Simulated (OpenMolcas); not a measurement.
# Single-point calculation, with input and output: CH$_{5}$OSn

System: CH$_{5}$OSn, multiplicity 2, SMILES [CH3][SnH][OH].
Method: CASSCF/ANO-RCC-VDZ, DKH2 (OpenMolcas 26.06).

The geometry comes from this level: GFN2-xTB.

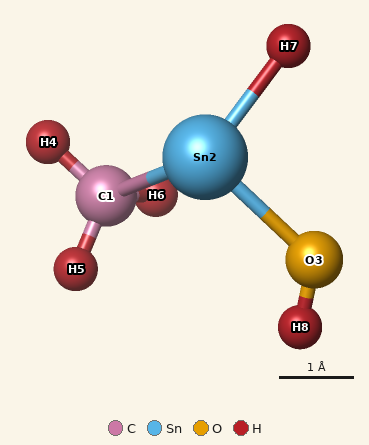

Fig. 1: The structure as given in the input (ball-and-stick view, seen at a tilt; atoms are numbered from 1 in the order of the input). Sticks mark near contacts. Bond lengths as drawn: C–H 1.08 to 1.09 Å, C–Sn 2.35 Å, H–O 0.95 Å, H–Sn 1.91 Å and O–Sn 2.04 Å.

**Results in brief**

- outcome: converged
- total energy: −6288.134664 hartree
- CASSCF energy: −6288.134664 hartree
- basis functions: 59
- hardware: 1 thread of AMD EPYC (Zen 3), 192 GiB of memory available, shared host
- wall time: 8.4 s
- peak memory: 0.42 GiB

**Notes**

Also noted for this run: an active orbital turned away from the chosen space.

**Input file**
```
* CH5OSn CASSCF
&GATEWAY
Coord
8
bohr
C     -1.65460640     1.82383137    -0.13502093
Sn     2.39685303     0.13184619     0.50072073
O      1.54490780    -3.60489825     0.92734530
H     -1.53984333     3.80458561    -0.62844732
H     -2.73622894     1.56134842     1.58702979
H     -2.45106927     0.73096496    -1.67229424
H      4.24234066    -0.29186820    -2.56859134
H      0.19766535    -4.15579121     1.98923910
Basis
ANO-RCC-VDZ
Group
NoSym
&SEWARD
&RASSCF
FileOrb
$CurrDir/step1.RasOrb
Spin
2
Nactel
5 0 0
Inactive
32
Ras2
5
OrbListing
Nothing
```

Run as:
```bash
export MOLCAS_MEM=1860
pymolcas step2.input > step2.log
```

**Output**
```
--- Start Module: gateway ---

                                              &GATEWAY

                       available to each process: 1.9 GB of memory, 1 thread

++    Symmetry information:
      ---------------------

                    Character Table for C1

                             E
                    a        1  x, y, xy, Rz, z, xz, Ry, yz, Rx, I
--

++    Basis set information:
      ----------------------

      Basis set label: C.ANO-RCC...3S2P.

      Electronic valence basis set:
      ------------------
      Associated Effective Charge   6.000000 au
      Associated Actual Charge      6.000000 au
      Nuclear Model: Point charge

      Shell  nPrim  nBasis  Cartesian Spherical Contaminant
         s      14       3        X
         p       9       2        X

      Basis set label: SN.ANO-RCC...6S5P2D.

      Electronic valence basis set:
      ------------------
      Associated Effective Charge  50.000000 au
      Associated Actual Charge     50.000000 au
      Nuclear Model: Point charge

      Shell  nPrim  nBasis  Cartesian Spherical Contaminant
         s      22       6        X
         p      19       5        X
         d      13       2                 X

      Basis set label: O.ANO-RCC...3S2P.

      Electronic valence basis set:
      ------------------
      Associated Effective Charge   8.000000 au
      Associated Actual Charge      8.000000 au
      Nuclear Model: Point charge

      Shell  nPrim  nBasis  Cartesian Spherical Contaminant
         s      14       3        X
         p       9       2        X

      Basis set label: H.ANO-RCC...2S.

      Electronic valence basis set:
      ------------------
      Associated Effective Charge   1.000000 au
      Associated Actual Charge      1.000000 au
      Nuclear Model: Point charge

      Shell  nPrim  nBasis  Cartesian Spherical Contaminant
         s       8       2        X
--

++    Molecular structure info:
      -------------------------

                    ************************************************
                    **** Cartesian Coordinates / bohr, angstrom ****
                    ************************************************

     Center  Label                x              y              z                     x              y              z
        1      C1              -1.654606       1.823831      -0.135021             -0.875580       0.965130      -0.071450
        2      SN2              2.396853       0.131846       0.500721              1.268360       0.069770       0.264970
        3      O3               1.544908      -3.604898       0.927345              0.817530      -1.907630       0.490730
        4      H4              -1.539843       3.804586      -0.628447             -0.814850       2.013300      -0.332560
        5      H5              -2.736229       1.561348       1.587030             -1.447950       0.826230       0.839820
        6      H6              -2.451069       0.730965      -1.672294             -1.297050       0.386810      -0.884940
        7      H7               4.242341      -0.291868      -2.568591              2.244950      -0.154450      -1.359240
        8      H8               0.197665      -4.155791       1.989239              0.104600      -2.199150       1.052660

                    ***************************************
                    *    InterNuclear Distances / bohr    *
                    ***************************************

               1 C1            2 SN2           3 O3            4 H4            5 H5            6 H6
    1 C1       0.000000
    2 SN2      4.436362        0.000000
    3 O3       6.390354        3.856304        0.000000
    4 H4       2.044512        5.501056        8.175367        0.000000
    5 H5       2.050430        5.438021        6.741915        3.372209        0.000000
    6 H6       2.047418        5.346334        6.444041        3.371512        3.375507        0.000000
    7 H7       6.721044        3.606388        5.520316        7.347023        8.330908        6.830174
    8 H8       6.610543        5.043406        1.801711        8.557968        6.438571        6.656050

               7 H7            8 H8
    7 H7       0.000000
    8 H8       7.215478        0.000000

                    *******************************************
                    *    InterNuclear Distances / angstrom    *
                    *******************************************

               1 C1            2 SN2           3 O3            4 H4            5 H5            6 H6
    1 C1       0.000000
    2 SN2      2.347621        0.000000
    3 O3       3.381629        2.040668        0.000000
    4 H4       1.081909        2.911033        4.326218        0.000000
    5 H5       1.085041        2.877677        3.567668        1.784496        0.000000
    6 H6       1.083447        2.829158        3.410040        1.784127        1.786241        0.000000
    7 H7       3.556623        1.908418        2.921225        3.887877        4.408527        3.614372
    8 H8       3.498149        2.668856        0.953425        4.528682        3.407145        3.522230

               7 H7            8 H8
    7 H7       0.000000
    8 H8       3.818266        0.000000

                    **************************************
                    *    Valence Bond Angles / degree    *
                    **************************************
                          Atom centers                 Phi
                      4 H4       1 C1       5 H5       110.87
                      4 H4       1 C1       6 H6       110.96
                      5 H5       1 C1       6 H6       110.92
--

            Nuclear Potential Energy            252.01543674 au

--- Stop Module: gateway /rc=_RC_ALL_IS_WELL_ ---

--- Start Module: seward ---

                                              &SEWARD

                       available to each process: 1.9 GB of memory, 1 thread

               SEWARD will generate:
                  Multipole Moment integrals up to order  2
                  Kinetic Energy integrals
                  Nuclear Attraction integrals (point charge)
                  One-Electron Hamiltonian integrals
                  Velocity integrals
                  Relativistic Douglas-Kroll-Hess integrals:
                    - Parametrization         : EXP
                    - DKH order of Hamiltonian: 2
                    - DKH order of Properties : 0
                         - multipole moment operators
                         - electric potential operators
                         - contact operators
                  Orbital angular momentum around (  1.8958  -0.1197   0.4704 )
                  Velocity quadrupole around (  1.8958  -0.1197   0.4704 )
                  Atomic mean-field integrals
                  Two-Electron Repulsion integrals

                   Integrals are discarded if absolute value <: 1.00E-14
                   Integral cutoff threshold is set to       <: 1.00E-16

            Nuclear Potential Energy            252.01543674 au

      Basis set specifications :
      Symmetry species         a
      Basis functions           59

--- Stop Module: seward /rc=_RC_ALL_IS_WELL_ ---
--- Module seward spent 5 seconds ---

--- Start Module: rasscf ---

                                              &RASSCF

                       available to each process: 1.9 GB of memory, 1 thread

      Header of the ONEINT file:
      --------------------------

      OrdInt status: non-squared

      Cartesian coordinates in angstrom:
      -----------------------------------------------------
      No.  Label        X            Y            Z
      -----------------------------------------------------
       1   C1        -0.87558000   0.96513000  -0.07145000
       2   SN2        1.26836000   0.06977000   0.26497000
       3   O3         0.81753000  -1.90763000   0.49073000
       4   H4        -0.81485000   2.01330000  -0.33256000
       5   H5        -1.44795000   0.82623000   0.83982000
       6   H6        -1.29705000   0.38681000  -0.88494000
       7   H7         2.24495000  -0.15445000  -1.35924000
       8   H8         0.10460000  -2.19915000   1.05266000
      -----------------------------------------------------
      Nuclear repulsion energy =  252.01543674

++    Wave function specifications:
      -----------------------------

      Number of closed shell electrons          64
      Number of electrons in active shells       5
      Max number of holes in RAS1 space          0
      Max nr of electrons in RAS3 space          0
      Number of inactive orbitals               32
      Number of active orbitals                  5
      Number of secondary orbitals              22
      Spin quantum number                      0.5
      State symmetry                             1
--

++    Orbital specifications:
      -----------------------

      Symmetry species                           1
                                                 a
      Frozen orbitals                            0
      Inactive orbitals                         32
      Active orbitals                            5
      RAS1 orbitals                              0
      RAS2 orbitals                              5
      RAS3 orbitals                              0
      Secondary orbitals                        22
      Deleted orbitals                           0
      Number of basis functions                 59
--

++    CI expansion specifications:
      ----------------------------

      Number of CSFs                            75
      Number of determinants                   100
      Number of root(s) required                 1
      Root chosen for geometry opt.              1
      CI root used                               1

      highest root included in the CI            1
      max. size of the explicit Hamiltonian     75
--

++    Optimization specifications:
      ----------------------------

      RASSCF algorithm: Conventional
      Maximum number of macro iterations       200
      Maximum number of SX iterations          100
      Threshold for RASSCF energy            1.000E-08
      Threshold for max MO rotation          1.000E-01
      Threshold for max BLB element          1.000E-04
      Level shift parameter                  5.000E-01
      Make Quasi-Newton update
--

      The MO-coefficients are taken from the file:
      step1.RasOrb
      Title: RASSCF canonical orbitals for CASPT2

      Total molecular charge    0.00

      ************************************************************************************************************************
      *                                            Wave function control section                                             *
      ************************************************************************************************************************

                                         RASSCF iterations: Energy and convergence statistics
                                         ----------------------------------------------------

          iter iter root      energy       change     param      element    value   shift minimum  type update hh:mm:ss
 Nr of preliminary CI iterations:   1
 ###############################################################################
 ###    WARNING: Large orbital rotation.                                     ###
 ###############################################################################
      Molecular orbital  36 of symmetry 1 MO space 2  weight is    0.101909
      Total energies have been shifted. Add                -6000.00 au
        1   1    8    1  -288.09566968    0.00E+00  -6.48E-01*  37  48 1  9.50E-04*  0.20   0.00    SX    NO    0:00:00
        2   1   10    1  -288.11504442   -1.94E-02* -1.38E-01*  34  58 1 -1.04E-02*  0.21   0.00    SX    NO    0:00:00
        3   1   21    1  -288.12135521   -6.31E-03* -1.41E-01*  34  58 1 -5.39E-03*  0.20   0.00    SX    NO    0:00:00
        4   1    9    1  -288.12814622   -6.79E-03* -1.09E-01*  33  43 1  5.35E-03*  0.21   0.00    SX    NO    0:00:00
        5   1    9    1  -288.13254866   -4.40E-03* -6.77E-02   37  38 1  3.64E-03*  0.21   1.87    LS   YES    0:00:00
        6   1    9    1  -288.13399393   -1.45E-03*  5.15E-02   33  38 1 -5.31E-03*  0.21   1.56    QN   YES    0:00:00
        7   1    8    1  -288.13449077   -4.97E-04*  2.71E-02   33  38 1 -3.98E-03*  0.21   1.46    QN   YES    0:00:00
        8   1    8    1  -288.13462957   -1.39E-04*  9.08E-03   33  38 1 -1.85E-03*  0.21   1.39    QN   YES    0:00:00
        9   1    8    1  -288.13465917   -2.96E-05*  1.35E-03   34  38 1 -4.96E-04*  0.21   1.20    QN   YES    0:00:00
       10   1    7    1  -288.13466311   -3.94E-06* -1.00E-03   28  57 1  2.83E-04*  0.21   1.11    QN   YES    0:00:00
       11   1    6    1  -288.13466373   -6.18E-07*  3.26E-04   33  38 1  7.24E-05   0.21   1.13    QN   YES    0:00:00
       12   1    6    1  -288.13466382   -9.81E-08*  2.88E-04   31  38 1 -2.75E-05   0.21   1.35    QN   YES    0:00:00
       13   1    5    1  -288.13466384   -2.01E-08*  9.67E-05   31  38 1 -1.39E-05   0.21   1.28    QN   YES    0:00:00
       14   1    5    1  -288.13466385   -3.64E-09  -3.59E-05   33  38 1 -6.49E-06   0.21   1.36    QN   YES    0:00:00
      Convergence after 14 iterations
       15   1    5    1  -288.13466385   -8.53E-10  -3.59E-05   31  50 1  2.24E-06   0.21   1.36    QN   YES    0:00:00

      ************************************************************************************************************************
                                                      Wave function printout:
                       occupation of active orbitals, and spin coupling of open shells (u,d: Spin up or down)
      ************************************************************************************************************************

      Note: transformation to natural orbitals
      has been made, which may change the order of the CSFs.

      printout of CI-coefficients larger than  0.05 for root  1
      energy=   -6288.134664
      conf/sym  11111     Coeff  Weight
             1  22u00  -0.97400 0.94868
            11  2020u  -0.08117 0.00659
            12  ud2u0   0.07080 0.00501
            24  2u0ud   0.06867 0.00472
            30  20u20  -0.07097 0.00504
            33  20u02  -0.08563 0.00733
            35  ududu   0.05014 0.00251
            36  uduud   0.07926 0.00628
            41  02u02  -0.05442 0.00296

      Natural orbitals and occupation numbers for root  1
      sym 1:   1.970494   1.938541   1.004917   0.036393   0.049655

      ************************************************************************************************************************
      *                                                    Final results                                                     *
      ************************************************************************************************************************

++    Final optimization conditions:
      ------------------------------

      Average CI energy                           -6288.13466385
      RASSCF energy for state  1                  -6288.13466385
      Super-CI energy                                -0.00000000
      RASSCF energy change                           -0.00000000
      Max change in MO coefficients               4.610E-05
      Max non-diagonal density matrix element    -3.586E-05
      Maximum BLB matrix element                  2.245E-06
      (orbital pair  31,  50 in symmetry   1)
      Norm of electronic gradient            9.006E-06
--

      Final state energy(ies):
      ------------------------

::    RASSCF root number  1 Total energy:  -6288.13466385
      Von Neumann Entropy (Root   1) =  0.80123

      Mulliken population analysis for root number:  1
      -----------------------------------------------

++    Molecular charges:
      ------------------

      Mulliken charges per centre
      ---------------------------

                C1      SN2     O3      H4      H5      H6      H7      H8
      Total    6.5472 49.0764  8.9570  0.8873  0.8855  0.8731  1.0987  0.6747

      N-E     -0.5472  0.9236 -0.9570  0.1127  0.1145  0.1269 -0.0987  0.3253

      Total electronic charge=   69.000000

      Total            charge=   -0.000000
--

      Expectation values of various properties for root number:  1
      -----------------------------------------------------------

++    Molecular properties:
      ---------------------

      Charge (e):
                      =   -0.0000
      Dipole Moment (debye):
      Origin of the operator (angstrom)=    1.0032   -0.0633    0.2489
                   X= -1.0159E+00               Y=  3.4953E+00               Z=  1.4485E+00           Total=  3.9175E+00
      Quadrupole Moment (debye*angstrom):
      Origin of the operator (angstrom)=    1.0032   -0.0633    0.2489
                  XX= -3.9528E+01              XY=  2.9253E+00              XZ= -4.4503E-01              YY= -4.7335E+01
                  YZ= -2.2083E+00              ZZ= -4.0417E+01
      In traceless form (debye*angstrom)
                  XX=  4.3476E+00              XY=  4.3879E+00              XZ= -6.6755E-01              YY= -7.3618E+00
                  YZ= -3.3125E+00              ZZ=  3.0142E+00
--

      Mulliken spin population analysis for root number:  1
      ---------------------------------------------------

++    Molecular charges:
      ------------------

      Mulliken spin population per centre
      ---------------------------

                C1      SN2     O3      H4      H5      H6      H7      H8
      Total    0.1468  0.7178  0.0180  0.0023 -0.0012  0.0087  0.1049  0.0028

      Total electronic spin=    1.000000
--

      LoProp population analysis for root number:  1
      -----------------------------------------------

++    LoProp analysis:
      ----------------

++    Static properties:
      ------------------

      LoProp Charges per center

                   C1       SN2      O3       H4       H5       H6       H7       H8
      Nuclear      6.0000  50.0000   8.0000   1.0000   1.0000   1.0000   1.0000   1.0000
      Electronic  -6.4814 -49.2384  -8.8621  -0.8866  -0.8896  -0.8825  -1.0630  -0.6964

      Total       -0.4814   0.7616  -0.8621   0.1134   0.1104   0.1175  -0.0630   0.3036
--

      Natural Bond Order analysis for root number:  1

++    Natural Bond Order analysis
      ---------------------------
      Based on LoProp computed density
      -------------------------------------------------------------------------------------
      Atom A       Atom B       Bond Order
      -------------------------------------------------------------------------------------
      NBO located      0.999 non-bonded electrons on atom C1
      NBO located      1.002 non-bonded electrons on atom SN2
      NBO located      0.995 non-bonded electrons on atom SN2
      NBO located      0.996 non-bonded electrons on atom SN2
      NBO located      0.996 non-bonded electrons on atom SN2
      NBO located      0.998 non-bonded electrons on atom SN2
      NBO located      0.998 non-bonded electrons on atom SN2
      NBO located      0.999 non-bonded electrons on atom SN2
      NBO located      0.999 non-bonded electrons on atom SN2
      NBO located      1.000 non-bonded electrons on atom SN2
      NBO located      1.000 non-bonded electrons on atom SN2
      NBO located      1.000 non-bonded electrons on atom SN2
      NBO located      1.000 non-bonded electrons on atom SN2
      NBO located      1.000 non-bonded electrons on atom SN2
      NBO located      1.000 non-bonded electrons on atom SN2
      NBO located      1.000 non-bonded electrons on atom SN2
      NBO located      1.000 non-bonded electrons on atom SN2
      NBO located      1.000 non-bonded electrons on atom SN2
      NBO located      1.000 non-bonded electrons on atom SN2
      NBO located      1.000 non-bonded electrons on atom SN2
      NBO located      1.000 non-bonded electrons on atom SN2
      NBO located      1.000 non-bonded electrons on atom SN2
      NBO located      1.000 non-bonded electrons on atom SN2
      NBO located      1.000 non-bonded electrons on atom SN2
      NBO located      0.999 non-bonded electrons on atom O3
      NBO located      0.919 non-bonded electrons on atom O3
      The remaining   10.359 electrons are to be considered as diffuse
--

--

      Average orbitals are written to the RASORB file
      Natural orbitals for root   1 are written to the RASORB.1 file
      Spin density orbitals for root   1 are written to the SPDORB.1 file

--- Stop Module: rasscf /rc=_RC_ALL_IS_WELL_ ---
--- Module rasscf spent 2 seconds ---

.##################.
.# Happy landing! #.
.##################.

    Timing: Wall=8.16 User=6.80 System=1.02
```
